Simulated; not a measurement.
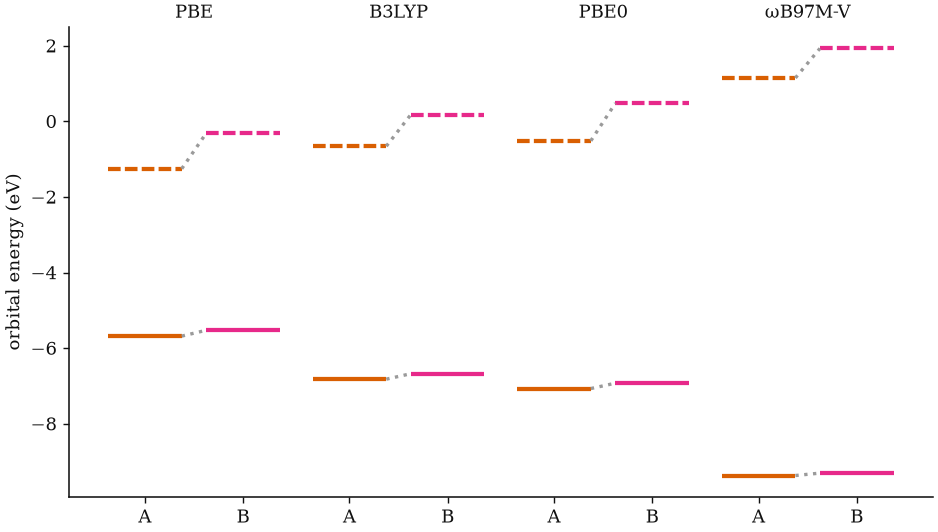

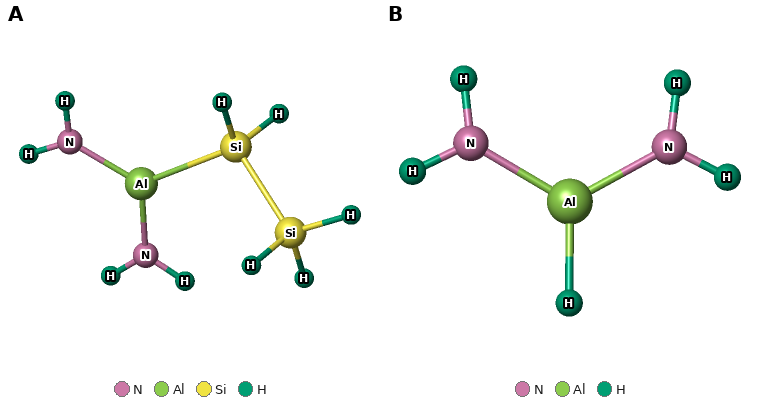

One change: A, AlSi₂N₂H₉ (SMILES [NH2][Al]([NH2])[SiH2][SiH3]), becomes B, AlN₂H₅ (SMILES [NH2][AlH][NH2]). Si₂H₅ on Al is replaced by H. HOMO (solid) and LUMO (dashed) computed in def2-TZVPP at PBE0-D4/def2-TZVP geometries, both minima by their frequencies, gas phase. Empty levels above zero depend strongly on the basis.

What does the change do to HOMO and LUMO?

Answer. PBE: the HOMO rises by 0.16 eV, the LUMO rises by 0.94 eV, and the separation goes from 4.43 to 5.22 eV. B3LYP: the HOMO rises by 0.14 eV, the LUMO rises by 0.84 eV, and the separation goes from 6.16 to 6.85 eV. PBE0: the HOMO rises by 0.14 eV, the LUMO rises by 1.00 eV, and the separation goes from 6.55 to 7.41 eV. ωB97M-V: the HOMO rises by 0.06 eV, the LUMO rises by 0.78 eV, and the separation goes from 10.52 to 11.24 eV.

Do the functionals agree on the effect?

Answer. They agree on the direction for both levels; the HOMO shift lies between 0.06 and 0.16 eV and the LUMO shift between 0.78 and 1.00 eV, while the separations themselves differ by up to 6.1 eV between functionals.

Note: one conformer of each flexible molecule.
